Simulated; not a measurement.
## C2H10AlNO: molecular dynamics (part 1 of 5)

C2H10AlNO, computed with UKS B3LYP-D4/def2-SVP.

It belongs to a series of runs on one base structure; here: dynamics from the highest image of the converged band. Figures and captions count atoms from 1; the log counts them from 0 in places.

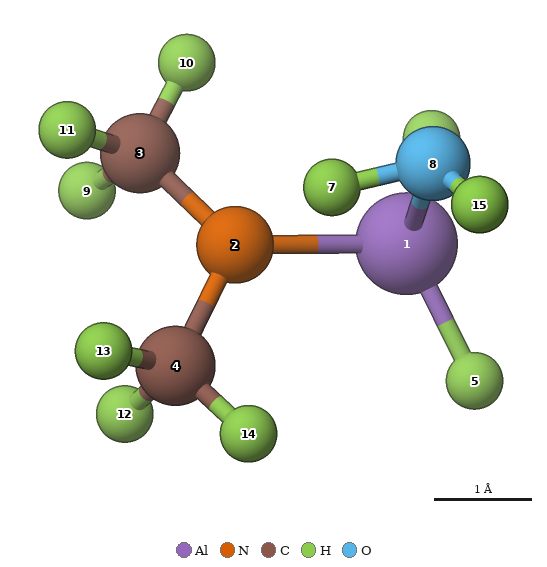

Fig. 1: The starting structure (ball-and-stick view, seen at a tilt; atoms are numbered from 1 in the order of the input). Sticks mark near contacts.

**Input file**
```yaml
crystal:
  periodic: [false, false, false]
  atoms:
    - { symbol: Al, position_ang: [-1.121219, 1.140435, 0.473422] }
    - { symbol: "N", position_ang: [0.064525, -0.244047, -0.114305] }
    - { symbol: C, position_ang: [-0.174738, -1.62632, 0.285751] }
    - { symbol: C, position_ang: [0.686064, -0.164091, -1.431064] }
    - { symbol: H, position_ang: [-1.221304, 2.362898, -0.539269] }
    - { symbol: H, position_ang: [-2.317288, 0.642972, 1.384263] }
    - { symbol: H, position_ang: [0.765236, 0.645848, 0.987787] }
    - { symbol: O, position_ang: [0.444281, 1.459298, 1.617809] }
    - { symbol: H, position_ang: [-0.841866, -2.16015, -0.421488] }
    - { symbol: H, position_ang: [-0.647928, -1.666967, 1.279437] }
    - { symbol: H, position_ang: [0.769167, -2.203362, 0.335948] }
    - { symbol: H, position_ang: [0.058862, -0.619908, -2.224125] }
    - { symbol: H, position_ang: [1.66117, -0.689238, -1.452422] }
    - { symbol: H, position_ang: [0.861561, 0.885729, -1.716611] }
    - { symbol: H, position_ang: [1.013377, 2.237003, 1.534767] }
magnetization:
  spin_polarized: true
basis:
  gaussian: { orbitals: def2-SVP }
hamiltonian:
  xc: b3lyp
  dispersion: d4
md:
  timestep: 0.5
  n_steps: 200
  ensemble: nve
  temperature: 100.0
  initial_velocities: maxwell_boltzmann
  seed: 10033
```

Machine: 4 threads of Arm Neoverse N1, 16 GiB of memory available, shared host.

Launched with:
```bash
dft run input.yaml --threads 4 --pin off --max-ram 5120MiB --backend cpu --events-out ev --progress --plain --runs-dir out
```

**Output**
```
Engine: dft, aarch64-unknown-linux-gnu
Functional definition: B3LYP
  parameter a0 = 0.2
  parameter ax = 0.72
  parameter ac = 0.81
  exchange = (1 - a0 - ax)*slater_x + ax*b88_x + a0*exact_x
  correlation = (1 - ac)*vwn_rpa_c + ac*lyp_c
1354 factors; integrals over basis functions are off by at most 3.0e-4 eV
mean field evaluation 1: about -12356.3671 eV, gradient 4.8e1 eV
mean field evaluation 2: about -12343.5116 eV, gradient 7.1e1 eV
mean field evaluation 4: about -12366.1702 eV, gradient 4.3e0 eV
mean field evaluation 8: about -12366.2623 eV, gradient 3.0e-2 eV
mean field evaluation 16: about -12366.2623 eV, gradient 2.6e-5 eV
mean field -12366.26233524 eV, -454.4517586664 hartree, gradient 2.6e-5 eV, S^2 0.000000; 0 other end points of the search recorded, 0 dependent functions left out
the calculation of the forces begins
reference -12366.26260386 eV, -454.4517685380 hartree; 25, 25 occupied and 99, 99 virtual orbitals, 1354 factors
md step     0: t =     0.00 fs  T =   100.0 K  F+E_penalty+E_count = -12366.73414595 eV  E_kin = 0.168038 eV  conserved = -12366.56610795 eV  (27 SCF iters)
these checks for a lower state are left out or cut short: starts, cluster_reference, orbital_swaps, neighbouring_geometries, increment
1354 factors; integrals over basis functions are off by at most 3.0e-4 eV
mean field -12366.25786184 eV, -454.4515942720 hartree, gradient 1.7e-5 eV, S^2 0.000000; 0 other end points of the search recorded, 0 dependent functions left out
the calculation of the forces begins
reference -12366.25813079 eV, -454.4516041559 hartree; 25, 25 occupied and 99, 99 virtual orbitals, 1354 factors
md step     1: t =     0.50 fs  T =    97.3 K  F+E_penalty+E_count = -12366.72953623 eV  E_kin = 0.163506 eV  conserved = -12366.56602998 eV  (26 SCF iters)
[... from here on the SCF iterations and repeated set-up lines of each step are left out, up to the last step ...]
md step     2: t =     1.00 fs  T =    90.1 K  F+E_penalty+E_count = -12366.71718758 eV  E_kin = 0.151339 eV  conserved = -12366.56584848 eV  (26 SCF iters)
md step     3: t =     1.50 fs  T =    79.9 K  F+E_penalty+E_count = -12366.69990374 eV  E_kin = 0.134287 eV  conserved = -12366.56561626 eV  (26 SCF iters)
md step     4: t =     2.00 fs  T =    69.0 K  F+E_penalty+E_count = -12366.68130059 eV  E_kin = 0.115904 eV  conserved = -12366.56539642 eV  (26 SCF iters)
md step     5: t =     2.50 fs  T =    59.3 K  F+E_penalty+E_count = -12366.66481899 eV  E_kin = 0.099576 eV  conserved = -12366.56524308 eV  (25 SCF iters)
md step     6: t =     3.00 fs  T =    52.2 K  F+E_penalty+E_count = -12366.65286878 eV  E_kin = 0.087681 eV  conserved = -12366.56518734 eV  (26 SCF iters)
md step     7: t =     3.50 fs  T =    48.3 K  F+E_penalty+E_count = -12366.64633535 eV  E_kin = 0.081105 eV  conserved = -12366.56522996 eV  (24 SCF iters)
md step     8: t =     4.00 fs  T =    47.1 K  F+E_penalty+E_count = -12366.64456446 eV  E_kin = 0.079221 eV  conserved = -12366.56534318 eV  (26 SCF iters)
md step     9: t =     4.50 fs  T =    47.8 K  F+E_penalty+E_count = -12366.64578974 eV  E_kin = 0.080307 eV  conserved = -12366.56548269 eV  (25 SCF iters)
md step    10: t =     5.00 fs  T =    48.9 K  F+E_penalty+E_count = -12366.64783019 eV  E_kin = 0.082228 eV  conserved = -12366.56560181 eV  (26 SCF iters)
md step    11: t =     5.50 fs  T =    49.5 K  F+E_penalty+E_count = -12366.64882691 eV  E_kin = 0.083162 eV  conserved = -12366.56566498 eV  (26 SCF iters)
md step    12: t =     6.00 fs  T =    48.9 K  F+E_penalty+E_count = -12366.64780415 eV  E_kin = 0.082148 eV  conserved = -12366.56565662 eV  (26 SCF iters)
md step    13: t =     6.50 fs  T =    47.2 K  F+E_penalty+E_count = -12366.64491445 eV  E_kin = 0.079331 eV  conserved = -12366.56558376 eV  (26 SCF iters)
md step    14: t =     7.00 fs  T =    45.1 K  F+E_penalty+E_count = -12366.64132417 eV  E_kin = 0.075851 eV  conserved = -12366.56547359 eV  (27 SCF iters)
md step    15: t =     7.50 fs  T =    43.7 K  F+E_penalty+E_count = -12366.63878059 eV  E_kin = 0.073414 eV  conserved = -12366.56536619 eV  (26 SCF iters)
md step    16: t =     8.00 fs  T =    43.8 K  F+E_penalty+E_count = -12366.63897897 eV  E_kin = 0.073676 eV  conserved = -12366.56530321 eV  (25 SCF iters)
md step    17: t =     8.50 fs  T =    46.2 K  F+E_penalty+E_count = -12366.64291234 eV  E_kin = 0.077599 eV  conserved = -12366.56531382 eV  (26 SCF iters)
md step    18: t =     9.00 fs  T =    50.6 K  F+E_penalty+E_count = -12366.65042417 eV  E_kin = 0.085022 eV  conserved = -12366.56540210 eV  (26 SCF iters)
md step    19: t =     9.50 fs  T =    56.3 K  F+E_penalty+E_count = -12366.66014904 eV  E_kin = 0.094605 eV  conserved = -12366.56554366 eV  (26 SCF iters)
md step    20: t =    10.00 fs  T =    62.0 K  F+E_penalty+E_count = -12366.66989216 eV  E_kin = 0.104198 eV  conserved = -12366.56569366 eV  (28 SCF iters)
md step    21: t =    10.50 fs  T =    66.4 K  F+E_penalty+E_count = -12366.67732178 eV  E_kin = 0.111518 eV  conserved = -12366.56580396 eV  (27 SCF iters)
md step    22: t =    11.00 fs  T =    68.4 K  F+E_penalty+E_count = -12366.68071937 eV  E_kin = 0.114880 eV  conserved = -12366.56583920 eV  (27 SCF iters)
md step    23: t =    11.50 fs  T =    67.7 K  F+E_penalty+E_count = -12366.67952957 eV  E_kin = 0.113741 eV  conserved = -12366.56578828 eV  (26 SCF iters)
md step    24: t =    12.00 fs  T =    64.8 K  F+E_penalty+E_count = -12366.67454245 eV  E_kin = 0.108877 eV  conserved = -12366.56566504 eV  (25 SCF iters)
md step    25: t =    12.50 fs  T =    60.8 K  F+E_penalty+E_count = -12366.66768148 eV  E_kin = 0.102178 eV  conserved = -12366.56550343 eV  (25 SCF iters)
md step    26: t =    13.00 fs  T =    57.2 K  F+E_penalty+E_count = -12366.66147776 eV  E_kin = 0.096131 eV  conserved = -12366.56534717 eV  (25 SCF iters)
md step    27: t =    13.50 fs  T =    55.4 K  F+E_penalty+E_count = -12366.65838365 eV  E_kin = 0.093145 eV  conserved = -12366.56523842 eV  (26 SCF iters)
md step    28: t =    14.00 fs  T =    56.5 K  F+E_penalty+E_count = -12366.66010409 eV  E_kin = 0.094896 eV  conserved = -12366.56520788 eV  (26 SCF iters)
md step    29: t =    14.50 fs  T =    60.6 K  F+E_penalty+E_count = -12366.66711156 eV  E_kin = 0.101845 eV  conserved = -12366.56526618 eV  (25 SCF iters)
md step    30: t =    15.00 fs  T =    67.3 K  F+E_penalty+E_count = -12366.67847465 eV  E_kin = 0.113074 eV  conserved = -12366.56540051 eV  (25 SCF iters)
md step    31: t =    15.50 fs  T =    75.3 K  F+E_penalty+E_count = -12366.69205822 eV  E_kin = 0.126482 eV  conserved = -12366.56557584 eV  (25 SCF iters)
md step    32: t =    16.00 fs  T =    82.9 K  F+E_penalty+E_count = -12366.70507554 eV  E_kin = 0.139333 eV  conserved = -12366.56574295 eV  (26 SCF iters)
md step    33: t =    16.50 fs  T =    88.7 K  F+E_penalty+E_count = -12366.71487596 eV  E_kin = 0.149028 eV  conserved = -12366.56584839 eV  (28 SCF iters)
md step    34: t =    17.00 fs  T =    91.6 K  F+E_penalty+E_count = -12366.71978365 eV  E_kin = 0.153932 eV  conserved = -12366.56585175 eV  (28 SCF iters)
md step    35: t =    17.50 fs  T =    91.6 K  F+E_penalty+E_count = -12366.71974041 eV  E_kin = 0.154004 eV  conserved = -12366.56573681 eV  (28 SCF iters)
md step    36: t =    18.00 fs  T =    89.9 K  F+E_penalty+E_count = -12366.71654450 eV  E_kin = 0.151022 eV  conserved = -12366.56552240 eV  (29 SCF iters)
md step    37: t =    18.50 fs  T =    88.3 K  F+E_penalty+E_count = -12366.71355395 eV  E_kin = 0.148295 eV  conserved = -12366.56525865 eV  (29 SCF iters)
md step    38: t =    19.00 fs  T =    89.2 K  F+E_penalty+E_count = -12366.71490012 eV  E_kin = 0.149886 eV  conserved = -12366.56501374 eV  (29 SCF iters)
md step    39: t =    19.50 fs  T =    95.0 K  F+E_penalty+E_count = -12366.72442979 eV  E_kin = 0.159577 eV  conserved = -12366.56485232 eV  (29 SCF iters)
md step    40: t =    20.00 fs  T =   107.1 K  F+E_penalty+E_count = -12366.74471590 eV  E_kin = 0.179902 eV  conserved = -12366.56481356 eV  (28 SCF iters)
md step    41: t =    20.50 fs  T =   125.9 K  F+E_penalty+E_count = -12366.77646286 eV  E_kin = 0.211559 eV  conserved = -12366.56490421 eV  (29 SCF iters)
md step    42: t =    21.00 fs  T =   150.8 K  F+E_penalty+E_count = -12366.81843559 eV  E_kin = 0.253328 eV  conserved = -12366.56510755 eV  (29 SCF iters)
md step    43: t =    21.50 fs  T =   179.9 K  F+E_penalty+E_count = -12366.86777355 eV  E_kin = 0.302366 eV  conserved = -12366.56540801 eV  (27 SCF iters)
md step    44: t =    22.00 fs  T =   211.0 K  F+E_penalty+E_count = -12366.92033028 eV  E_kin = 0.354517 eV  conserved = -12366.56581356 eV  (28 SCF iters)
md step    45: t =    22.50 fs  T =   240.6 K  F+E_penalty+E_count = -12366.97070609 eV  E_kin = 0.404353 eV  conserved = -12366.56635284 eV  (29 SCF iters, 3 dispersion substeps)
md step    46: t =    23.00 fs  T =   264.8 K  F+E_penalty+E_count = -12367.01202631 eV  E_kin = 0.445005 eV  conserved = -12366.56702104 eV  (28 SCF iters, 3 dispersion substeps)
md step    47: t =    23.50 fs  T =   278.9 K  F+E_penalty+E_count = -12367.03629844 eV  E_kin = 0.468637 eV  conserved = -12366.56766183 eV  (28 SCF iters, 3 dispersion substeps)
md step    48: t =    24.00 fs  T =   279.1 K  F+E_penalty+E_count = -12367.03694737 eV  E_kin = 0.469078 eV  conserved = -12366.56786949 eV  (29 SCF iters, 3 dispersion substeps)
md step    49: t =    24.50 fs  T =   266.3 K  F+E_penalty+E_count = -12367.01463665 eV  E_kin = 0.447499 eV  conserved = -12366.56713719 eV  (29 SCF iters, 3 dispersion substeps)
md step    50: t =    25.00 fs  T =   248.9 K  F+E_penalty+E_count = -12366.98375083 eV  E_kin = 0.418290 eV  conserved = -12366.56546063 eV  (29 SCF iters, 3 dispersion substeps)
md step    51: t =    25.50 fs  T =   242.3 K  F+E_penalty+E_count = -12366.97100792 eV  E_kin = 0.407093 eV  conserved = -12366.56391508 eV  (28 SCF iters, 3 dispersion substeps)
md step    52: t =    26.00 fs  T =   259.1 K  F+E_penalty+E_count = -12366.99932540 eV  E_kin = 0.435333 eV  conserved = -12366.56399245 eV  (29 SCF iters, 3 dispersion substeps)
md step    53: t =    26.50 fs  T =   298.3 K  F+E_penalty+E_count = -12367.06718846 eV  E_kin = 0.501307 eV  conserved = -12366.56588131 eV  (27 SCF iters, 3 dispersion substeps)
md step    54: t =    27.00 fs  T =   344.1 K  F+E_penalty+E_count = -12367.14640534 eV  E_kin = 0.578267 eV  conserved = -12366.56813867 eV  (28 SCF iters, 3 dispersion substeps)
md step    55: t =    27.50 fs  T =   376.7 K  F+E_penalty+E_count = -12367.20238558 eV  E_kin = 0.633068 eV  conserved = -12366.56931748 eV  (27 SCF iters, 3 dispersion substeps)
md step    56: t =    28.00 fs  T =   384.6 K  F+E_penalty+E_count = -12367.21540768 eV  E_kin = 0.646292 eV  conserved = -12366.56911525 eV  (27 SCF iters, 3 dispersion substeps)
md step    57: t =    28.50 fs  T =   367.9 K  F+E_penalty+E_count = -12367.18633639 eV  E_kin = 0.618294 eV  conserved = -12366.56804256 eV  (27 SCF iters, 3 dispersion substeps)
md step    58: t =    29.00 fs  T =   335.2 K  F+E_penalty+E_count = -12367.13001969 eV  E_kin = 0.563308 eV  conserved = -12366.56671181 eV  (28 SCF iters, 3 dispersion substeps)
md step    59: t =    29.50 fs  T =   298.0 K  F+E_penalty+E_count = -12367.06623105 eV  E_kin = 0.500713 eV  conserved = -12366.56551821 eV  (28 SCF iters, 3 dispersion substeps)
md step    60: t =    30.00 fs  T =   267.0 K  F+E_penalty+E_count = -12367.01332790 eV  E_kin = 0.448682 eV  conserved = -12366.56464567 eV  (29 SCF iters, 3 dispersion substeps)
md step    61: t =    30.50 fs  T =   250.5 K  F+E_penalty+E_count = -12366.98501214 eV  E_kin = 0.420853 eV  conserved = -12366.56415928 eV  (29 SCF iters, 3 dispersion substeps)
md step    62: t =    31.00 fs  T =   252.9 K  F+E_penalty+E_count = -12366.98901387 eV  E_kin = 0.424939 eV  conserved = -12366.56407450 eV  (29 SCF iters, 3 dispersion substeps)
md step    63: t =    31.50 fs  T =   275.1 K  F+E_penalty+E_count = -12367.02668555 eV  E_kin = 0.462292 eV  conserved = -12366.56439368 eV  (28 SCF iters, 3 dispersion substeps)
md step    64: t =    32.00 fs  T =   314.1 K  F+E_penalty+E_count = -12367.09293961 eV  E_kin = 0.527819 eV  conserved = -12366.56512082 eV  (28 SCF iters, 3 dispersion substeps)
md step    65: t =    32.50 fs  T =   363.1 K  F+E_penalty+E_count = -12367.17631653 eV  E_kin = 0.610067 eV  conserved = -12366.56624986 eV  (28 SCF iters, 3 dispersion substeps)
md step    66: t =    33.00 fs  T =   411.6 K  F+E_penalty+E_count = -12367.25941538 eV  E_kin = 0.691717 eV  conserved = -12366.56769836 eV  (29 SCF iters, 3 dispersion substeps)
md step    67: t =    33.50 fs  T =   447.3 K  F+E_penalty+E_count = -12367.32073648 eV  E_kin = 0.751573 eV  conserved = -12366.56916358 eV  (29 SCF iters, 3 dispersion substeps)
md step    68: t =    34.00 fs  T =   458.3 K  F+E_penalty+E_count = -12367.34002958 eV  E_kin = 0.770074 eV  conserved = -12366.56995531 eV  (29 SCF iters, 3 dispersion substeps)
md step    69: t =    34.50 fs  T =   440.3 K  F+E_penalty+E_count = -12367.30906166 eV  E_kin = 0.739929 eV  conserved = -12366.56913249 eV  (28 SCF iters, 3 dispersion substeps)
md step    70: t =    35.00 fs  T =   403.6 K  F+E_penalty+E_count = -12367.24468644 eV  E_kin = 0.678265 eV  conserved = -12366.56642127 eV  (28 SCF iters, 3 dispersion substeps)
md step    71: t =    35.50 fs  T =   373.1 K  F+E_penalty+E_count = -12367.19042657 eV  E_kin = 0.627001 eV  conserved = -12366.56342582 eV  (29 SCF iters, 3 dispersion substeps)
md step    72: t =    36.00 fs  T =   374.1 K  F+E_penalty+E_count = -12367.19140097 eV  E_kin = 0.628570 eV  conserved = -12366.56283120 eV  (29 SCF iters, 3 dispersion substeps)
md step    73: t =    36.50 fs  T =   411.3 K  F+E_penalty+E_count = -12367.25639604 eV  E_kin = 0.691155 eV  conserved = -12366.56524130 eV  (28 SCF iters, 3 dispersion substeps)
md step    74: t =    37.00 fs  T =   464.9 K  F+E_penalty+E_count = -12367.34959112 eV  E_kin = 0.781230 eV  conserved = -12366.56836132 eV  (28 SCF iters, 3 dispersion substeps)
md step    75: t =    37.50 fs  T =   507.3 K  F+E_penalty+E_count = -12367.42244155 eV  E_kin = 0.852483 eV  conserved = -12366.56995899 eV  (28 SCF iters, 3 dispersion substeps)
md step    76: t =    38.00 fs  T =   521.9 K  F+E_penalty+E_count = -12367.44679843 eV  E_kin = 0.877053 eV  conserved = -12366.56974580 eV  (28 SCF iters, 3 dispersion substeps)
md step    77: t =    38.50 fs  T =   507.7 K  F+E_penalty+E_count = -12367.42165623 eV  E_kin = 0.853093 eV  conserved = -12366.56856282 eV  (28 SCF iters, 3 dispersion substeps)
md step    78: t =    39.00 fs  T =   473.1 K  F+E_penalty+E_count = -12367.36224857 eV  E_kin = 0.795048 eV  conserved = -12366.56720081 eV  (27 SCF iters, 3 dispersion substeps)
md step    79: t =    39.50 fs  T =   429.8 K  F+E_penalty+E_count = -12367.28820917 eV  E_kin = 0.722168 eV  conserved = -12366.56604148 eV  (28 SCF iters, 3 dispersion substeps)
md step    80: t =    40.00 fs  T =   388.0 K  F+E_penalty+E_count = -12367.21713669 eV  E_kin = 0.651950 eV  conserved = -12366.56518718 eV  (29 SCF iters, 3 dispersion substeps)
md step    81: t =    40.50 fs  T =   355.7 K  F+E_penalty+E_count = -12367.16240175 eV  E_kin = 0.597762 eV  conserved = -12366.56463961 eV  (29 SCF iters, 3 dispersion substeps)
md step    82: t =    41.00 fs  T =   338.2 K  F+E_penalty+E_count = -12367.13270374 eV  E_kin = 0.568306 eV  conserved = -12366.56439766 eV  (29 SCF iters, 3 dispersion substeps)
md step    83: t =    41.50 fs  T =   337.7 K  F+E_penalty+E_count = -12367.13188344 eV  E_kin = 0.567400 eV  conserved = -12366.56448352 eV  (29 SCF iters, 3 dispersion substeps)
md step    84: t =    42.00 fs  T =   353.2 K  F+E_penalty+E_count = -12367.15852661 eV  E_kin = 0.593588 eV  conserved = -12366.56493838 eV  (29 SCF iters, 3 dispersion substeps)
md step    85: t =    42.50 fs  T =   380.6 K  F+E_penalty+E_count = -12367.20541245 eV  E_kin = 0.639610 eV  conserved = -12366.56580284 eV  (27 SCF iters, 3 dispersion substeps)
md step    86: t =    43.00 fs  T =   411.8 K  F+E_penalty+E_count = -12367.25913511 eV  E_kin = 0.692064 eV  conserved = -12366.56707116 eV  (27 SCF iters, 3 dispersion substeps)
md step    87: t =    43.50 fs  T =   435.7 K  F+E_penalty+E_count = -12367.30067270 eV  E_kin = 0.732093 eV  conserved = -12366.56857920 eV  (29 SCF iters, 3 dispersion substeps)
md step    88: t =    44.00 fs  T =   439.7 K  F+E_penalty+E_count = -12367.30861802 eV  E_kin = 0.738801 eV  conserved = -12366.56981693 eV  (28 SCF iters, 3 dispersion substeps)
md step    89: t =    44.50 fs  T =   415.2 K  F+E_penalty+E_count = -12367.26759199 eV  E_kin = 0.697748 eV  conserved = -12366.56984391 eV  (29 SCF iters, 3 dispersion substeps)
md step    90: t =    45.00 fs  T =   365.6 K  F+E_penalty+E_count = -12367.18214593 eV  E_kin = 0.614329 eV  conserved = -12366.56781682 eV  (29 SCF iters, 3 dispersion substeps)
md step    91: t =    45.50 fs  T =   311.2 K  F+E_penalty+E_count = -12367.08725484 eV  E_kin = 0.522891 eV  conserved = -12366.56436376 eV  (29 SCF iters, 3 dispersion substeps)
md step    92: t =    46.00 fs  T =   282.2 K  F+E_penalty+E_count = -12367.03639075 eV  E_kin = 0.474248 eV  conserved = -12366.56214248 eV  (29 SCF iters, 3 dispersion substeps)
md step    93: t =    46.50 fs  T =   297.2 K  F+E_penalty+E_count = -12367.06262393 eV  E_kin = 0.499348 eV  conserved = -12366.56327594 eV  (29 SCF iters, 3 dispersion substeps)
md step    94: t =    47.00 fs  T =   346.8 K  F+E_penalty+E_count = -12367.14923077 eV  E_kin = 0.582692 eV  conserved = -12366.56653859 eV  (28 SCF iters, 3 dispersion substeps)
md step    95: t =    47.50 fs  T =   403.2 K  F+E_penalty+E_count = -12367.24653578 eV  E_kin = 0.677454 eV  conserved = -12366.56908223 eV  (28 SCF iters, 3 dispersion substeps)
md step    96: t =    48.00 fs  T =   442.2 K  F+E_penalty+E_count = -12367.31263725 eV  E_kin = 0.742984 eV  conserved = -12366.56965282 eV  (27 SCF iters, 3 dispersion substeps)
md step    97: t =    48.50 fs  T =   455.4 K  F+E_penalty+E_count = -12367.33399661 eV  E_kin = 0.765182 eV  conserved = -12366.56881472 eV  (27 SCF iters, 3 dispersion substeps)
md step    98: t =    49.00 fs  T =   447.5 K  F+E_penalty+E_count = -12367.31952371 eV  E_kin = 0.751985 eV  conserved = -12366.56753832 eV  (28 SCF iters, 3 dispersion substeps)
md step    99: t =    49.50 fs  T =   428.7 K  F+E_penalty+E_count = -12367.28673566 eV  E_kin = 0.720332 eV  conserved = -12366.56640402 eV  (29 SCF iters, 3 dispersion substeps)
md step   100: t =    50.00 fs  T =   408.8 K  F+E_penalty+E_count = -12367.25245307 eV  E_kin = 0.686866 eV  conserved = -12366.56558705 eV  (29 SCF iters, 3 dispersion substeps)
md step   101: t =    50.50 fs  T =   395.3 K  F+E_penalty+E_count = -12367.22938448 eV  E_kin = 0.664317 eV  conserved = -12366.56506782 eV  (29 SCF iters, 3 dispersion substeps)
md step   102: t =    51.00 fs  T =   393.4 K  F+E_penalty+E_count = -12367.22586160 eV  E_kin = 0.661065 eV  conserved = -12366.56479703 eV  (28 SCF iters, 3 dispersion substeps)
md step   103: t =    51.50 fs  T =   405.6 K  F+E_penalty+E_count = -12367.24627042 eV  E_kin = 0.681495 eV  conserved = -12366.56477509 eV  (29 SCF iters, 3 dispersion substeps)
md step   104: t =    52.00 fs  T =   432.0 K  F+E_penalty+E_count = -12367.29092229 eV  E_kin = 0.725856 eV  conserved = -12366.56506624 eV  (29 SCF iters, 3 dispersion substeps)
md step   105: t =    52.50 fs  T =   469.7 K  F+E_penalty+E_count = -12367.35508702 eV  E_kin = 0.789314 eV  conserved = -12366.56577289 eV  (28 SCF iters, 3 dispersion substeps)
```

The B3LYP-D4/def2-SVP dynamics run behind this (15 atoms in its input) needed 16 min of wall time on 4 threads of Arm Neoverse N1. The machine was shared, and the program was a development build.
